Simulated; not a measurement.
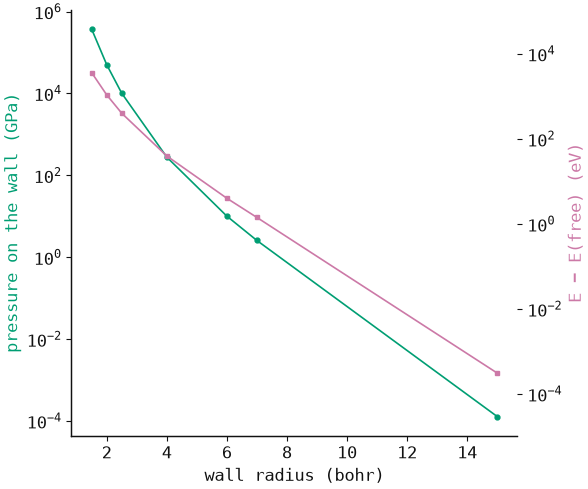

Atomic thorium (Th) in the configuration [Rn] 6d2 7s2 (high spin). It is put inside a hard spherical wall of varying radius. Level of theory: scalar-relativistic Kohn-Sham, PBEsol, spin-polarised, spherical densities, finite nucleus. Computed with the in-house radial solver. The plot shows the pressure on the wall (left axis) and the energy above the free species (right axis).

Read the pressure and the energy cost of confinement.

Answer. The pressure grows from 0.00013 GPa at 15 bohr through 280 GPa at 4 bohr to 370000 GPa at 1.5 bohr, and the energy above the free species from 0.000310 eV through 39.6 eV to 3594 eV. The pressure is −dE/dV with V = 4πR³/3.

Run times: 8 timed runs behind this took 0.38 to 0.43 s of wall time each (median 0.39 s), on one thread (processor not recorded).
